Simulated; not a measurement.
# TiO2 (Rutile, P4_2/mnm): a volume series of phonon spectra

Wanted: mode Grüneisen parameters of TiO2 (Rutile) and a free-energy fit over volumes.

Program: an electronic-structure code. Level of theory: DFT LDA, scalar-relativistic, plane waves, PAW; PAW set soft_1. Results are calculated unless marked as measured.

### Step 1. The structure

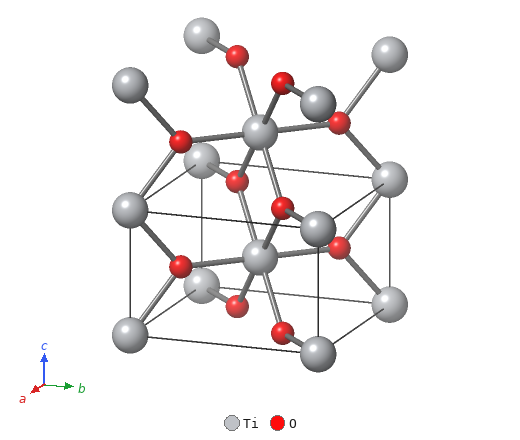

Start, viewed slightly off an axis; titanium light grey, oxygen red. 1×1×2 cells are drawn. Some periodic images of atoms are drawn too.

Coordinates:

```cif
data_structure
_symmetry_space_group_name_H-M 'P 1'
_symmetry_Int_Tables_number 1
_cell_length_a 4.5922
_cell_length_b 4.5922
_cell_length_c 2.9574
_cell_angle_alpha 90.000
_cell_angle_beta 90.000
_cell_angle_gamma 90.000
_cell_volume 62.37
loop_
_atom_site_label
_atom_site_type_symbol
_atom_site_fract_x
_atom_site_fract_y
_atom_site_fract_z
_atom_site_occupancy
Ti1 Ti 0.00000 0.00000 0.00000 1
Ti2 Ti 0.50000 0.50000 0.50000 1
O3 O 0.30496 0.30496 0.00000 1
O4 O 0.19504 0.80496 0.50000 1
O5 O 0.69504 0.69504 0.00000 1
O6 O 0.80496 0.19504 0.50000 1
```

### Step 2. Probe on a coarse mesh

A cheap single point shows whether the cell is a metal or an insulator and how far it is from rest; that sets the k-mesh and the occupations of what follows.

input.yaml

```yaml
crystal:
  lattice:
    - [4.5922, 0.0, 0.0]
    - [0.0, 4.5922, 0.0]
    - [0.0, 0.0, 2.9574]
  atoms:
    - { symbol: Ti, position: [0.0, 0.0, 0.0] }
    - { symbol: Ti, position: [0.5, 0.5, 0.5] }
    - { symbol: O, position: [0.30496, 0.30496, 0.0] }
    - { symbol: O, position: [0.19504, 0.80496, 0.5] }
    - { symbol: O, position: [0.69504, 0.69504, 0.0] }
    - { symbol: O, position: [0.80496, 0.19504, 0.5] }
kpoints:
  mp_grid: { grid: [4, 4, 6] }
hamiltonian:
  xc: lda
  pseudopotentials: { kind: paw, paw: { folder: soft_1 }, xc_functional: pbe }
scf:
  occupations: { method: gaussian, width: 0.1 }
  lower_state_search: "off"
output:
  forces: true
  stress: true
  eigenvalues: true
```

Launch:

```bash
dft run input.yaml --threads 18 --pin off --max-ram 92160MiB --backend cuda --events-out ev --progress --plain --runs-dir out
```

Numbers of over 12 decimals in the logs are rounded to 6 here.

The program printed:

```text
Engine: dft, aarch64-unknown-linux-gnu
Pseudopotentials: kind: paw
Pseudopotential: Ti, paw, valence charge 12, recommended cutoff 420 eV (normal), soft_1/Ti.paw
Pseudopotential: O, paw, valence charge 6, recommended cutoff 420 eV (normal), soft_1/O.paw
Functional definition: SPW92
  exchange = slater_x
  correlation = pw_c
device memory: the entry about to start is reckoned to put 1.1 GiB on a device that reports 182.5 GiB free
GPU FFT provider: cuFFT
GPU libraries: cuBLAS 13.8.1, cuFFT 12.4.0, cuSOLVER 12.3.2
GPU matrix products: emulated (plane waves: as basis.precision tells), large ones in fixed point in workspaces of 1.00 GiB
Crystal: 6 atoms, lattice volume = 62.367 Å³
Basis set: ecut = 420 eV, 1217 PW (Γ)
Bands: 30, of which v1, the nominal top of the filled ones, is band 24 counted from 1 (23 counted from 0)
Symmetry: 16 space group operations
Space group: P42/mnm (ITA 136), of the structure as read, at distance tolerance 4.0e-5 Å
k-points: 24 of 96
Non-local potential: Ti, projectors of the file, l = 0: 3, l = 1: 2, l = 2: 3, l = 3: 1
Non-local potential: O, projectors of the file, l = 0: 2, l = 1: 2, l = 2: 1
PAW form: soft (Blöchl's): semilocal exchange-correlation on the pseudo side does not see the compensation charge
PAW frozen core: Ti, regenerated for the run's functional, and the local potential with it (the file was generated under x = pbe(κ = 0.804, μ = 0.219515), c = pbe(β = 0.066725))
PAW frozen core: O, regenerated for the run's functional, and the local potential with it (the file was generated under x = pbe(κ = 0.804, μ = 0.219515), c = pbe(β = 0.066725))
PAW one-centre angular grid: Ti, 590 points (default); XC on 64 Gauss nodes
PAW one-centre angular grid: O, 110 points (default); XC on 64 Gauss nodes
Initial density: superposition of atomic densities (chi_scale 0.1, normalization cell, long waves kept (reshape's long-wave potential 0.00 eV rms))
Initial wavefunctions: pseudopotential atomic-orbital guess
GPU buffer pool allocated for 20480 grid points (all kernels)
GPU transforms: local potential and band sums: pruned to the plane-wave sphere, on 32×32×20
Functional: x = slater, c = lda
SCF iter   1: F=—  HF=-7130.626367 eV  |F-HF|=—  |Δ(HF+E_count)|=         —  Δρ=5.37e-2  dr2=1.67e0  ethr=3.10e-3  ⟨swp⟩=5.0  Hψ=2469  notcnv=0
preconditioner: auto → Resta (q_TF=auto, 2.612 Å⁻¹)  ε∞=8.8  [insulator: Δε(μ)=1.909 eV  Ē_g=9.503 eV  σ=0.100 eV  W_gap=1.00  n_scr=18 (ndim 8)  ℏωp=26.6 eV  f_vac=0.000  D(μ)=0.00/eV (n_scr^D=0)  ε∞_Penn≈8.8]
SCF iter   2: F=—  HF=-7130.473793 eV  |F-HF|=—  |Δ(HF+E_count)|=   1.53e-1  Δρ=3.09e-2  dr2=5.43e-1  ethr=3.10e-3  ⟨swp⟩=2.0  Hψ=1046  notcnv=0
SCF iter   3: F=—  HF=-7130.370746 eV  |F-HF|=—  |Δ(HF+E_count)|=   1.03e-1  Δρ=5.38e-3  dr2=2.49e-2  ethr=1.13e-3  ⟨swp⟩=2.0  Hψ=1174  notcnv=0
SCF iter   4: F=—  HF=-7130.365791 eV  |F-HF|=—  |Δ(HF+E_count)|=   4.95e-3  Δρ=1.81e-3  dr2=2.53e-3  ethr=5.19e-5  ⟨swp⟩=2.5  Hψ=1225  notcnv=0
SCF iter   5: F=—  HF=-7130.365912 eV  |F-HF|=—  |Δ(HF+E_count)|=   1.20e-4  Δρ=3.82e-4  dr2=7.31e-5  ethr=5.28e-6  ⟨swp⟩=2.2  Hψ=899  notcnv=0
SCF iter   6: F=—  HF=-7130.365990 eV  |F-HF|=—  |Δ(HF+E_count)|=   7.81e-5  Δρ=9.15e-5  dr2=5.30e-6  ethr=1.52e-7  ⟨swp⟩=2.1  Hψ=1088  notcnv=0
SCF iter   7: F=—  HF=-7130.365990 eV  |F-HF|=—  |Δ(HF+E_count)|=   5.15e-7  Δρ=2.23e-5  dr2=3.16e-7  ethr=1.10e-8  ⟨swp⟩=2.8  Hψ=1186  notcnv=0
SCF iter   8: F=-7130.365990 eV  HF=-7130.365990 eV  |F-HF|=2.99e-10  |Δ(HF+E_count)|=   2.75e-8  Δρ=3.36e-6  dr2=4.77e-9  ethr=2.08e-10  ⟨swp⟩=5.0  Hψ=2715  notcnv=0
SCF 1 converged in 8 iterations: F = -7130.365990 eV  dr2 = 4.77e-9
  greatest PAW one-centre occupation: 0.998 electrons in one spin orbital (limit 2), on the Ti atom at site 1 (counted from 0), in its partial waves of l = 0
SCF converged after 8 iterations
Free energy (F): -7130.365990 eV
Harris-Foulkes:  -7130.365990 eV  (|F-HF|=2.99e-10)
Internal energy: -7130.365990 eV  (E = F + TS)
E sigma→0 (E₀):  -7130.365990 eV
Fermi energy:    9.604019 eV
--- Per-component energies (eV) ---
  E_band       = -404.333395
  E_kinetic    = 1225.266412
  E_local      = -3197.201042  (includes V_loc(G=0)·N_el)
  E_nonlocal   = 339.257731
  E_hartree    = 1199.736241
  E_xc         = -512.519696
  E_vxc        = -653.011343  (∫ρ·V_xc dr)
  E_paw        = -2588.853389  (= ΣΔE_a)
  E_vpaw       = -518.119152  (= ΣTr[D̂ρ^β])
  E_aug_tail   = 0.002990  (compensation charges beyond the density's cutoff)
  E_ewald      = -3597.094824
  E_core_change = 1.039587  (= ΣΔE_core)
  E_smearing   = -0.000000  (= −TS)
  E_closure    = -0.000000  (closes the sum)
  Σ components = -7130.365990   (vs F -7130.365990, Δ=0.00e0)
--- Forces (eV/Å), atoms counted from 1 ---
  atom   1  Ti     0.00000000     0.00000000     0.00000000
  atom   2  Ti     0.00000000     0.00000000     0.00000000
  atom   3  O      0.02013534     0.02013534     0.00000000
  atom   4  O     -0.02013534     0.02013534     0.00000000
  atom   5  O     -0.02013534    -0.02013534     0.00000000
  atom   6  O      0.02013534    -0.02013534     0.00000000
  max |Σ_I F_I| component: 3.47e-18 eV/Å
--- Stress (GPa, compression-positive) ---
       -6.805214       0.000000       0.000000
        0.000000      -6.805214       0.000000
        0.000000       0.000000      -9.925664
  P = ⅓ Tr σ = -7.8454 GPa (-78.454 kbar)
--- Band table (eV; the first three rows and the last of 24) ---
  k-point 0: bands = [... 20 lower, 8.0072, 8.2588, 8.2588, 8.6961, 10.5122, 10.8013, 11.0578, 11.1490, ... 2 higher]
  k-point 1: bands = [... 20 lower, 6.9902, 7.7220, 7.7220, 8.5349, 10.9017, 11.0375, 11.0974, 11.4956, ... 2 higher]
  k-point 2: bands = [... 20 lower, 6.6461, 7.1141, 7.1141, 7.6880, 10.9988, 11.3770, 11.8063, 12.0932, ... 2 higher]
  k-point 23: bands = [... 20 lower, 7.3989, 7.3989, 8.0241, 8.0241, 11.2422, 11.2422, 11.8667, 11.8667, ... 2 higher]
```

The job ended after 1.4 s (1 × NVIDIA GB200 with 18 threads of Arm Neoverse V2, shared host; peak memory 1.1 GiB; 2.1 s of CPU time).

A gap read on the k-mesh alone can miss the band edges.

This step gave:

- pressure: -7.845 GPa
- gap on the k-mesh: 1.816 eV
- volume per atom: 10.39 Å³/atom

The start is under -7.8 GPa at this level and looks like an insulator or semiconductor on this mesh.

### Step 3. Relaxation

Phonons are second derivatives about a minimum, so cell and atoms are relaxed first, inside the symmetry of the start.

input.yaml: that of step 2 with these lines changed.

```diff
@@ -13,3 +13,3 @@
 kpoints:
-  mp_grid: { grid: [4, 4, 6] }
+  mp_grid: { grid: [6, 6, 10] }
 hamiltonian:
@@ -18,3 +18,3 @@
 scf:
-  occupations: { method: gaussian, width: 0.1 }
+  occupations: { method: gaussian, width: 0.02 }
   lower_state_search: "off"
@@ -24 +24,6 @@
   eigenvalues: true
+relax:
+  adjacent_minimum: "off"
+  f_tol: 0.005
+  max_steps: 80
+  cell: { stress_tol: 0.05 }
```

The program printed:

```text
[...]
Crystal: 6 atoms, lattice volume = 62.367 Å³
Basis set: ecut = 420 eV, 1217 PW (Γ)
Bands: 30, of which v1, the nominal top of the filled ones, is band 24 counted from 1 (23 counted from 0)
Symmetry: 16 space group operations
[...]
k-points: 60 of 360
[...]
SCF iter   1: F=—  HF=-7130.626699 eV  |F-HF|=—  |Δ(HF+E_count)|=         —  Δρ=5.37e-2  dr2=1.66e0  ethr=3.10e-3  ⟨swp⟩=5.5  Hψ=6365  notcnv=0
[...]
SCF iter   2: F=—  HF=-7130.474391 eV  |F-HF|=—  |Δ(HF+E_count)|=   1.52e-1  Δρ=3.09e-2  dr2=5.42e-1  ethr=3.10e-3  ⟨swp⟩=2.0  Hψ=2513  notcnv=0  defer=84
[...]
SCF iter   8: F=-7130.366652 eV  HF=-7130.366652 eV  |F-HF|=5.90e-10  |Δ(HF+E_count)|=   3.26e-8  Δρ=3.45e-6  dr2=5.21e-9  ethr=2.08e-10  ⟨swp⟩=6.6  Hψ=6944  notcnv=0
SCF 1 converged in 8 iterations: F = -7130.366652 eV  dr2 = 5.21e-9
[...]
relax step   1: F+E_penalty+E_count = -7130.36665172 eV  Δ(F+E_penalty+E_count) = +0.000e0 eV  max|allowed force component| = 1.992e-2 eV/Å  Δτ_max = 0.0000 Å  P = -7.854 GPa  Ω = 62.367 Å³  (8 SCF iters, dr2 threshold 1.00e-7 eV, accepted)
[...]
Crystal: 6 atoms, lattice volume = 60.940 Å³
Basis set: ecut = 420 eV, 1177 PW (Γ)
[...]
iter 1 solved again at ethr=1.97e-5 eV; its pass at ethr=3.10e-3 eV (dr2=9.47e-3 eV) is discarded
[...]
SCF iter   2: F=—  HF=-7130.419357 eV  |F-HF|=—  |Δ(HF+E_count)|=   2.08e-3  Δρ=1.39e-3  dr2=1.24e-3  ethr=1.97e-5  ⟨swp⟩=2.0  Hψ=2932  notcnv=0
[...]
SCF iter   6: F=-7130.419082 eV  HF=-7130.419082 eV  |F-HF|=1.72e-9  |Δ(HF+E_count)|=   3.36e-8  Δρ=4.03e-6  dr2=7.58e-9  ethr=3.48e-10  ⟨swp⟩=1.0  Hψ=5291  notcnv=0
SCF 2 converged in 6 iterations: F = -7130.419082 eV  dr2 = 7.58e-9
relax step   2: F+E_penalty+E_count = -7130.41908212 eV  Δ(F+E_penalty+E_count) = -5.243e-2 eV  max|allowed force component| = 2.168e-2 eV/Å  Δτ_max = 0.0060 Å  P = -2.148 GPa  Ω = 60.940 Å³  energy of the carried Pulay correction = +5.551e-3 eV  (6 SCF iters, dr2 threshold 6.00e-7 eV, accepted)
[...]
Crystal: 6 atoms, lattice volume = 60.390 Å³
[...]
SCF 3 converged in 6 iterations: F = -7130.424759 eV  dr2 = 2.82e-9
relax step   3: F+E_penalty+E_count = -7130.42475900 eV  Δ(F+E_penalty+E_count) = -5.677e-3 eV  max|allowed force component| = 1.684e-2 eV/Å  Δτ_max = 0.0005 Å  P = +0.163 GPa  Ω = 60.390 Å³  energy of the carried Pulay correction = +7.722e-3 eV  (6 SCF iters, dr2 threshold 6.00e-7 eV, accepted)
[...]
relax step   5: F+E_penalty+E_count = -7130.42472101 eV  Δ(F+E_penalty+E_count) = -2.907e-5 eV  max|allowed force component| = 4.361e-5 eV/Å  Δτ_max = 0.0004 Å  P = -0.001 GPa  Ω = 60.415 Å³  energy of the carried Pulay correction = +7.624e-3 eV  (6 SCF iters, dr2 threshold 1.77e-8 eV, accepted)
[...]
relax step   6: F+E_penalty+E_count = -7130.41833100 eV  Δ(F+E_penalty+E_count) = +6.390e-3 eV  max|allowed force component| = 2.558e-4 eV/Å  Δτ_max = 0.0000 Å  P = -0.189 GPa  Ω = 60.415 Å³  stress off target by 2.21e-1 GPa  SCF on the basis re-selected at this cell (its energy is not comparable with the rows above)  (6 SCF iters)
[...]
relax step   7: F+E_penalty+E_count = -7130.41853014 eV  Δ(F+E_penalty+E_count) = -1.991e-4 eV  max|allowed force component| = 1.938e-6 eV/Å  Δτ_max = 0.0002 Å  P = -0.002 GPa  Ω = 60.371 Å³  energy of the carried Pulay correction = +1.729e-4 eV  (6 SCF iters, dr2 threshold 1.22e-7 eV, accepted)
[...]
SCF iter   7: F=-7130.418318 eV  HF=-7130.418318 eV  |F-HF|=9.09e-13  |Δ(HF+E_count)|=  9.09e-13  Δρ=6.37e-10  dr2=2.52e-16  ethr=1.00e-12  ⟨swp⟩=1.0  Hψ=1800  notcnv=0
SCF iter   8: F=-7130.418318 eV  HF=-7130.418318 eV  |F-HF|=1.82e-12  |Δ(HF+E_count)|=  9.09e-13  Δρ=1.31e-10  dr2=8.19e-18  ethr=1.00e-12  ⟨swp⟩=1.0  Hψ=3840  notcnv=0
SCF 8 converged in 8 iterations: F = -7130.418318 eV  dr2 = 8.19e-18
relax step   8: F+E_penalty+E_count = -7130.41831845 eV  Δ(F+E_penalty+E_count) = +2.117e-4 eV  max|allowed force component| = 1.912e-5 eV/Å  Δτ_max = 0.0000 Å  P = -0.004 GPa  Ω = 60.371 Å³  stress off target by 4.57e-3 GPa  SCF on the basis re-selected at this cell (its energy is not comparable with the rows above)  (8 SCF iters)
basis re-selected at this cell: Δ(F+E_penalty+E_count) = +2.117e-4 eV, ΔP = -0.003 GPa vs the last step (what re-selecting the basis moved, of the pressure what is left beyond the Pulay correction that the steps carried, after the strain that the cell walked since its last selection, with what the two solves' SCF thresholds leave and, on support functions, any second-order correction that the steps lacked; it is no m [...]
SCF converged after 8 iterations
Free energy (F): -7130.418318 eV
[...]
Internal energy: -7130.418318 eV  (E = F + TS)
E sigma→0 (E₀):  -7130.418318 eV
Fermi energy:    10.114724 eV
[...]
--- Forces (eV/Å), atoms counted from 1 ---
  atom   1  Ti    -0.00000000     0.00000000     0.00000000
  atom   2  Ti    -0.00000000    -0.00000000     0.00000000
  atom   3  O      0.00001912     0.00001912     0.00000000
  atom   4  O     -0.00001912     0.00001912     0.00000000
  atom   5  O     -0.00001912    -0.00001912     0.00000000
  atom   6  O      0.00001912    -0.00001912     0.00000000
  max |Σ_I F_I| component: 8.67e-19 eV/Å
--- Stress (GPa, compression-positive) ---
       -0.004571       0.000000       0.000000
        0.000000      -0.004571       0.000000
        0.000000       0.000000      -0.003988
  P = ⅓ Tr σ = -0.0044 GPa (-0.044 kbar)
--- Band table (eV; the first three rows and the last of 60) ---
  k-point 0: bands = [... 20 lower, 8.5053, 8.7254, 8.7254, 9.1838, 11.0456, 11.3268, 11.6316, 11.7470, ... 2 higher]
  k-point 1: bands = [... 20 lower, 8.0508, 8.5102, 8.5102, 9.1333, 11.3300, 11.4450, 11.5571, 11.8858, ... 2 higher]
  k-point 2: bands = [... 20 lower, 7.1786, 7.9689, 7.9689, 8.9031, 11.4446, 11.6726, 11.8531, 12.2213, ... 2 higher]
  k-point 59: bands = [... 20 lower, 7.8082, 7.8082, 8.5105, 8.5105, 11.8373, 11.8373, 12.4617, 12.4617, ... 2 higher]
--- Relaxed structure (6 steps of the walk, 6 accepted, 2 SCFs on fresh bases) ---
  F+E_penalty+E_count = -7130.41831845 eV   max|allowed force component| = 1.912e-5 eV/Å   (the final SCF, on the basis selected at the relaxed cell)
  cell:  # Å, volume = 60.3710 Å³
    - [4.548969, 0, 0.0]
    - [0, 4.548969, 0.0]
    - [0.0, 0.0, 2.917444]
  atoms:
    - { symbol: Ti, position: [0, 0, 0.0] }
    - { symbol: Ti, position: [0.5, 0.5, 0.5] }
    - { symbol: O, position: [0.303944, 0.303944, 0.0] }
    - { symbol: O, position: [0.196056, 0.803944, 0.5] }
    - { symbol: O, position: [0.696056, 0.696056, 0.0] }
    - { symbol: O, position: [0.803944, 0.196056, 0.5] }
```

It took 5.3 s on 1 × NVIDIA GB200 with 18 threads; peak memory 1.1 GiB.

Step by step:

| step | energy less that of the first step (eV) | largest force component (eV/Å) | pressure (GPa) | volume (Å³) |
| --- | --- | --- | --- | --- |
| 1 | 0.0000 | 0.0199 | -7.85 | 62.37 |
| 2 | -0.0524 | 0.0217 | -2.15 | 60.94 |
| 3 | -0.0581 | 0.0168 | 0.16 | 60.39 |
| 4 | -0.0580 | 0.0056 | 0.01 | 60.42 |
| 5 | -0.0581 | 0.0000 | 0.00 | 60.42 |
| 6 | -0.0517 | 0.0003 | -0.19 | 60.42 |
| 7 | -0.0519 | 0.0000 | 0.00 | 60.37 |
| 8* | -0.0517 | 0.0000 | 0.00 | 60.37 |

Relaxation steps marked * repeat the geometry before them on a plane-wave basis chosen anew for their cell, so energy and pressure can jump there. The log counts 2 steps on a newly chosen plane-wave basis, not all of them marked here; energy and pressure can jump at such steps.

The run keeps the 16 symmetry operations that it works with, so distortions that break them were not tested.

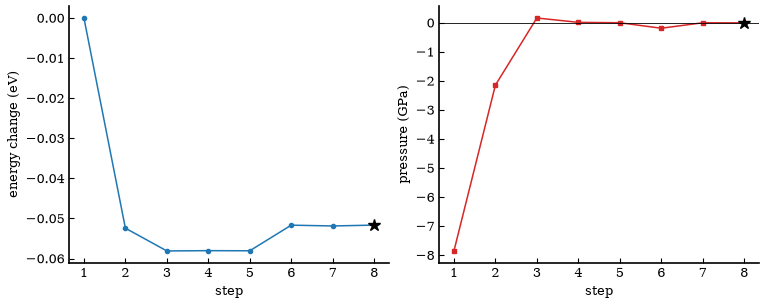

Energy and pressure along the relaxation. Stars mark steps on a basis chosen anew.

| conventional cell, symmetrised | before | after | change |
| --- | --- | --- | --- |
| a (Å) | 4.592 | 4.549 | -0.9 % |
| b (Å) | 4.592 | 4.549 | -0.9 % |
| c (Å) | 2.957 | 2.917 | -1.4 % |
| volume (Å³/atom) | 10.39 | 10.06 | -3.2 % |

Final coordinates:

```xyz
6
Lattice="4.5490 0.0000 0.0000 0.0000 4.5490 0.0000 0.0000 0.0000 2.9174" Properties=species:S:1:pos:R:3 pbc="T T T"
Ti    0.0000    0.0000    0.0000
Ti    2.2745    2.2745    1.4587
O     1.3826    1.3826    0.0000
O     0.8919    3.6571    1.4587
O     3.1663    3.1663    0.0000
O     3.6571    0.8919    1.4587
```

Numbers from this step:

| Item | Value |
| --- | --- |
| pressure | -0.004376 GPa |
| gap on the k-mesh | 1.862 eV |
| volume per atom | 10.06 Å³/atom |

The relaxation ends with a largest force component of 1.9e-5 eV/Å and a pressure of 0.00 GPa.

### Step 4. Tight relaxation

The relaxation is repeated with tighter thresholds on force and stress, since phonons are sensitive to what is left; a change of mesh or smearing in the input moves the cell too.

input.yaml

```yaml
crystal:
  lattice:
    - [4.5489693171, 0.0, 0.0]
    - [0.0, 4.5489693171, 0.0]
    - [0.0, 0.0, 2.917443719]
  atoms:
    - { symbol: Ti, position: [0.0, 0.0, 0.0] }
    - { symbol: Ti, position: [0.5, 0.5, 0.5] }
    - { symbol: O, position: [0.3039442095, 0.3039442095, 0.0] }
    - { symbol: O, position: [0.1960557905, 0.8039442095, 0.5] }
    - { symbol: O, position: [0.6960557905, 0.6960557905, 0.0] }
    - { symbol: O, position: [0.8039442095, 0.1960557905, 0.5] }
kpoints:
  mp_grid: { grid: [6, 6, 12] }
hamiltonian:
  xc: lda
  pseudopotentials: { kind: paw, paw: { folder: soft_1 }, xc_functional: pbe }
scf:
  occupations: { method: fixed }
  lower_state_search: "off"
output:
  forces: true
  stress: true
  eigenvalues: true
relax:
  adjacent_minimum: "off"
  f_tol: 0.001
  max_steps: 60
  cell: { stress_tol: 0.01 }
```

The program printed:

```text
[...]
GPU FFT provider: cuFFT
GPU libraries: cuBLAS 13.8.1, cuFFT 12.4.0, cuSOLVER 12.3.2
[...]
Crystal: 6 atoms, lattice volume = 60.371 Å³
Basis set: ecut = 420 eV, 1161 PW (Γ)
Bands: 30, of which v1, the nominal top of the filled ones, is band 24 counted from 1 (23 counted from 0)
Symmetry: 16 space group operations
[...]
k-points: 70 of 432
[...]
cell:  # Å, volume = 60.3710 Å³
    - [4.5489693171, 0.0, 0.0]
    - [0.0, 4.5489693171, 0.0]
    - [0.0, 0.0, 2.917443719]
  atoms:
    - { symbol: Ti, position: [0.0, 0.0, 0.0] }
    - { symbol: Ti, position: [0.5, 0.5, 0.500000] }
    - { symbol: O, position: [0.3039442095, 0.3039442095, 0.0] }
    - { symbol: O, position: [0.1960557905, 0.8039442095, 0.500000] }
    - { symbol: O, position: [0.6960557905, 0.6960557905, 0.0] }
    - { symbol: O, position: [0.8039442095, 0.1960557905, 0.500000] }
[key lines of the parts left out:]
SCF converged after 6 iterations
Free energy (F): -7130.418465 eV
Fermi energy:    9.183809 eV
P = ⅓ Tr σ = -0.0043 GPa (-0.043 kbar)
```

It took 2 s on 1 × NVIDIA GB200 with 18 threads; peak memory 1.2 GiB.

Little changed from the start: no atom moved by 0.005 Å and no cell edge by 0.1 %.

Numbers from this step:

```
pressure : -0.004320 GPa
```

The residual pressure is -0.0043 GPa, small enough for phonons.

(Part 1 of 4 ends here.)

[Logs are printed without paths, hosts, clocks, repeated set-up lines and the standing remarks that a program may print on its own settings, such as how far it seeks lower states.]

[Hosts, paths, dates, database ids (printed as entryN), source tags and the programs' standing remarks are cut or masked in the printed files.]

[A step with changed settings may run another functional than the one named; its input shows which.]

[Of the runs on displaced cells, only some may be shown.]
